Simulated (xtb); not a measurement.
**Run report: C5H4Cl3HfI, frequency calculation (part 2 of 2)**

The same run, continued: C5H4Cl3HfI (Hf(C5H4I)Cl3); GFN2-xTB (xtb 6.7.1 later snapshot). The geometry was optimised with GFN2-xTB.

Geometry of the input (Å):
```
Hf 0.0657  -0.0970  -1.2874
C  0.5748  -0.8907  0.8482
I  1.6716  -2.5836  0.2017
C  -0.8414  -0.8323  0.8213
C  -1.1877  0.5347  0.8928
C  -0.0044  1.3007  0.8953
C  1.1013  0.4253  0.8253
H  -1.5095  -1.6782  0.9184
H  -2.1848  0.9214  1.0400
H  0.0505  2.3685  1.0447
H  2.1462  0.6885  0.9261
Cl 2.0341  0.0737  -2.3840
Cl -1.0191  1.5877  -2.3531
Cl -0.8974  -1.8188  -2.3893
```

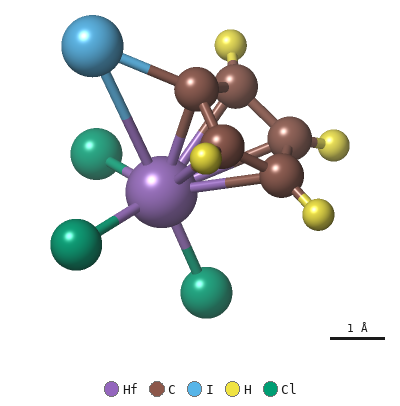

Figure 1. The input geometry (ball-and-stick view, seen at a tilt). Sticks mark near contacts.

What the program printed, continued
```
         #    Occupation            Energy/Eh            Energy/eV
      -------------------------------------------------------------
         1        2.0000           -1.1014086             -29.9709
       ...           ...                  ...                  ...
        16        2.0000           -0.5066557             -13.7868
        17        2.0000           -0.4883149             -13.2877
        18        2.0000           -0.4722615             -12.8509
        19        2.0000           -0.4636136             -12.6156
        20        2.0000           -0.4554642             -12.3938
        21        2.0000           -0.4538668             -12.3503
        22        2.0000           -0.4516207             -12.2892
        23        2.0000           -0.4515687             -12.2878
        24        2.0000           -0.4487610             -12.2114
        25        2.0000           -0.4443662             -12.0918
        26        2.0000           -0.4443219             -12.0906
        27        2.0000           -0.4320086             -11.7556
        28        2.0000           -0.4212264             -11.4622 (HOMO)
        29                         -0.3308449              -9.0027 (LUMO)
        30                         -0.3302391              -8.9863
        31                         -0.3267725              -8.8919
        32                         -0.3044434              -8.2843
        33                         -0.2996710              -8.1545
        34                         -0.2854690              -7.7680
        35                         -0.2287167              -6.2237
        36                         -0.2188478              -5.9552
        37                         -0.0737820              -2.0077
        38                         -0.0362103              -0.9853
        39                         -0.0286617              -0.7799
       ...                                ...                  ...
        69                          1.4778850              40.2153
      -------------------------------------------------------------
                  HL-Gap            0.0903815 Eh            2.4594 eV
             Fermi-level           -0.3760357 Eh          -10.2325 eV

     #   Z          covCN         q      C6AA      α(0)
     1  72          6.433     1.061   129.502    16.602
     2   6          3.854    -0.007    20.669     6.466
     3  53          1.764     0.002   371.776    33.285
     4   6          3.829    -0.090    22.196     6.703
     5   6          3.676    -0.072    22.112     6.737
     6   6          3.676    -0.072    22.111     6.737
     7   6          3.829    -0.090    22.197     6.704
     8   1          0.925     0.088     1.894     2.152
     9   1          0.926     0.079     1.994     2.208
    10   1          0.926     0.079     1.994     2.208
    11   1          0.925     0.088     1.894     2.152
    12  17          0.744    -0.345   110.026    16.045
    13  17          0.733    -0.377   111.088    16.122
    14  17          0.744    -0.345   110.030    16.045

 Mol. C6AA /au·bohr⁶  :       8268.415357
 Mol. C8AA /au·bohr⁸  :     480958.262036
 Mol. α(0) /au        :        140.166376

Wiberg/Mayer (AO) data.
largest (>0.10) Wiberg bond orders for each atom

 ---------------------------------------------------------------------------
     #   Z sym  total        # sym  WBO       # sym  WBO       # sym  WBO
 ---------------------------------------------------------------------------
     1  72      3.961 --    12      0.890    14      0.889    13      0.848
                             7      0.230     3      0.230     4      0.230
                             2      0.202     6      0.172     5      0.172
     2   6      3.886 --     4      1.257     7      1.257     3      0.888
                             1      0.202
     3  53      1.294 --     2      0.888     1      0.230
     4   6      3.977 --     5      1.304     2      1.257     8      0.930
                             1      0.230
     5   6      3.982 --     6      1.326     4      1.304     9      0.943
                             1      0.172
     6   6      3.982 --     5      1.326     7      1.304    10      0.943
                             1      0.172
     7   6      3.977 --     6      1.304     2      1.257    11      0.930
                             1      0.230
     8   1      0.992 --     4      0.930
     9   1      0.992 --     5      0.943
    10   1      0.992 --     6      0.943
    11   1      0.992 --     7      0.930
    12  17      1.135 --     1      0.890
    13  17      1.067 --     1      0.848
    14  17      1.135 --     1      0.889
 ---------------------------------------------------------------------------

Topologies differ in total number of bonds
Writing topology from bond orders to xtbtopo.mol

molecular dipole:
                 x           y           z       tot (Debye)
 q only:        0.023      -0.042       2.287
   full:       -0.823       1.267       1.392       5.222
molecular quadrupole (traceless):
                xx          xy          yy          xz          yz          zz
 q only:        5.206       0.690       4.574      -0.685       1.112      -9.780
  q+dip:        5.994      11.704      -4.547      -2.405       3.770      -1.447
   full:        5.109      10.746      -4.571      -2.420       3.788      -0.537

           -------------------------------------------------
          |               Frequency Printout                |
           -------------------------------------------------
 projected vibrational frequencies (cm⁻¹)
eigval :       -0.00    -0.00    -0.00     0.00     0.00     0.00
eigval :       41.14    61.05    66.98    68.03    91.94   104.33
eigval :      110.07   164.65   165.31   225.96   249.89   294.28
eigval :      308.75   314.86   334.20   554.34   556.64   718.96
eigval :      734.01   759.87   789.76   806.51   834.54  1026.71
eigval :     1045.23  1064.30  1168.06  1179.41  1324.44  1328.70
eigval :     1393.47  1395.36  3061.45  3061.59  3089.09  3099.94
 reduced masses (amu)
    1:     15.66    2:     21.82    3:     20.07    4:     33.63    5:     23.68    6:     30.48
    7:     16.81    8:     48.14    9:     16.47   10:     38.29   11:     34.94   12:     35.88
   13:     35.99   14:      4.05   15:      5.48   16:      4.35   17:      9.87   18:     15.77
   19:     37.41   20:     40.23   21:      9.29   22:      7.43   23:      4.87   24:      1.25
   25:      1.14   26:      1.20   27:      1.18   28:      5.67   29:      5.65   30:      1.31
   31:      1.20   32:      1.12   33:      1.32   34:      7.04   35:      6.09   36:      7.12
   37:      4.09   38:      3.65   39:      1.08   40:      1.08   41:      1.08   42:      1.09
Refinement of some symmetry elements was terminated before convergence was reached.
Some symmetry elements may remain unidentified.
Molecule has no symmetry elements
It seems to be the C1 point group
 IR intensities (km·mol⁻¹)
    1:      0.73    2:      0.51    3:      0.59    4:      0.28    5:      0.10    6:      0.10
    7:      0.28    8:      0.37    9:      5.39   10:      5.93   11:      7.79   12:      4.28
   13:     19.83   14:      0.01   15:      5.17   16:      0.26   17:      0.32   18:     30.49
   19:     42.68   20:     48.45   21:     35.46   22:     11.32   23:      0.07   24:      1.61
   25:     77.32   26:      4.37   27:      0.41   28:      1.44   29:     12.80   30:      8.11
   31:     14.96   32:      1.47   33:      0.46   34:      5.51   35:     11.07   36:     10.33
   37:      2.20   38:      1.52   39:      0.60   40:      9.92   41:      1.22   42:      2.00
 Raman intensities (Ä⁴*amu⁻¹)
    1:      0.00    2:      0.00    3:      0.00    4:      0.00    5:      0.00    6:      0.00
    7:      0.00    8:      0.00    9:      0.00   10:      0.00   11:      0.00   12:      0.00
   13:      0.00   14:      0.00   15:      0.00   16:      0.00   17:      0.00   18:      0.00
   19:      0.00   20:      0.00   21:      0.00   22:      0.00   23:      0.00   24:      0.00
   25:      0.00   26:      0.00   27:      0.00   28:      0.00   29:      0.00   30:      0.00
   31:      0.00   32:      0.00   33:      0.00   34:      0.00   35:      0.00   36:      0.00
   37:      0.00   38:      0.00   39:      0.00   40:      0.00   41:      0.00   42:      0.00
 output can be read by thermo (or use thermo option).
 writing <g98.out> molden fake output.
 recommended (thermochemical) frequency scaling factor: 1.0
           -------------------------------------------------
          |             Thermodynamic Functions             |
           -------------------------------------------------

c1  symmetry found (for desy threshold:  0.10E-02) used in thermo

          ...................................................
          :                      SETUP                      :
          :.................................................:
          :  # frequencies                          36      :
          :  # imaginary freq.                       0      :
          :  linear?                             false      :
          :  only rotor calc.                    false      :
          :  symmetry                               c1      :
          :  rotational number                       1      :
          :  scaling factor                  1.0000000      :
          :  rotor cutoff                   50.0000000 cm⁻¹ :
          :  imag. cutoff                  -20.0000000 cm⁻¹ :
          :.................................................:

    mode    ω/cm⁻¹     T·S(HO)/kcal·mol⁻¹    T·S(FR)/kcal·mol⁻¹   T·S(vib)
   ------------------------------------------------------------------------
       1     41.14    -1.55138 ( 31.43%)    -1.11423 ( 68.57%)    -1.25163
       2     61.05    -1.31870 ( 68.97%)    -0.99734 ( 31.03%)    -1.21898
       3     66.98    -1.26417 ( 76.31%)    -0.96986 ( 23.69%)    -1.19445
       4     68.03    -1.25511 ( 77.41%)    -0.96529 ( 22.59%)    -1.18963
       5     91.94    -1.07884 ( 91.95%)    -0.87608 (  8.05%)    -1.06253
       6    104.33    -1.00527 ( 94.99%)    -0.83861 (  5.01%)    -0.99692
       7    110.07    -0.97424 ( 95.92%)    -0.82274 (  4.08%)    -0.96805
       8    164.65    -0.74410 ( 99.16%)    -0.70347 (  0.84%)    -0.74376
       9    165.31    -0.74185 ( 99.17%)    -0.70229 (  0.83%)    -0.74153
      10    225.96    -0.56971 ( 99.76%)    -0.60970 (  0.24%)    -0.56980
      11    249.89    -0.51620 ( 99.84%)    -0.57988 (  0.16%)    -0.51631
      12    294.28    -0.43209 ( 99.92%)    -0.53145 (  0.08%)    -0.43217
   ------------------------------------------------------------------------

   temp. (K)  partition function   enthalpy   heat capacity  entropy
                                   cal/mol     cal/K/mol   cal/K/mol   J/K/mol
 298.15  VIB  0.129E+06             6511.253     34.409     43.329
         ROT  0.330E+07              888.727      2.981     32.810
         INT  0.427E+12             7399.980     37.390     76.139
         TR   0.318E+27             1481.212      4.968     44.368
         TOT                        8881.1925    42.3576   120.5071   504.2018

       T/K    H(0)-H(T)+PV         H(T)/Eh          T*S/Eh         G(T)/Eh
   ------------------------------------------------------------------------
    298.15    0.141531E-01    0.861291E-01    0.572568E-01    0.288723E-01
   ------------------------------------------------------------------------

         :::::::::::::::::::::::::::::::::::::::::::::::::::::
         ::                  THERMODYNAMIC                  ::
         :::::::::::::::::::::::::::::::::::::::::::::::::::::
         :: total free energy         -31.846090061882 Eh   ::
         ::.................................................::
         :: total energy              -31.874962328210 Eh   ::
         :: zero point energy           0.071976010134 Eh   ::
         :: G(RRHO) w/o ZPVE           -0.043103743806 Eh   ::
         :: G(RRHO) contrib.            0.028872266328 Eh   ::
         :::::::::::::::::::::::::::::::::::::::::::::::::::::

           -------------------------------------------------
          | TOTAL ENERGY              -31.874962328210 Eh   |
          | TOTAL ENTHALPY            -31.788833236949 Eh   |
          | TOTAL FREE ENERGY         -31.846090061882 Eh   |
          | GRADIENT NORM               0.000039263174 Eh/α |
          | HOMO-LUMO GAP               2.459406026882 eV   |
           -------------------------------------------------

------------------------------------------------------------------------
------------------------------------------------------------------------
 total:
 *  cpu-time:     0 d,  0 h,  0 min,  1.089 sec
 * ratio c/w:     1.000 speedup
 SCF:
 *  cpu-time:     0 d,  0 h,  0 min,  0.027 sec
 * ratio c/w:     0.999 speedup
 analytical hessian:
 *  cpu-time:     0 d,  0 h,  0 min,  1.054 sec
 * ratio c/w:     1.000 speedup
```

Standard error
```
normal termination of xtb
```

Summary

| quantity | value |
| --- | --- |
| outcome | converged |
| electrons treated | 56 |
| total energy | −31.874962 hartree |
| dispersion energy | −0.018941 hartree |
| basis functions | 74 |
| HOMO | −11.46 eV |
| LUMO | −9.00 eV |
| zero-point energy | 0.071976 hartree |
| dipole moment | 5.22 D |
| wavenumbers, lowest and highest | 41 and 3100 cm⁻¹ |
| hardware | 1 thread of Arm Neoverse V2, 24 GiB of memory available, shared host |
| wall time | 1.1 s |
| peak memory | 0.074 GiB |

Remarks

Settings noted for this run: method = gfn2-xtb; task = frequencies; x = {"symmetry_threshold": 0.001}; geo = {"prev": "A"}.
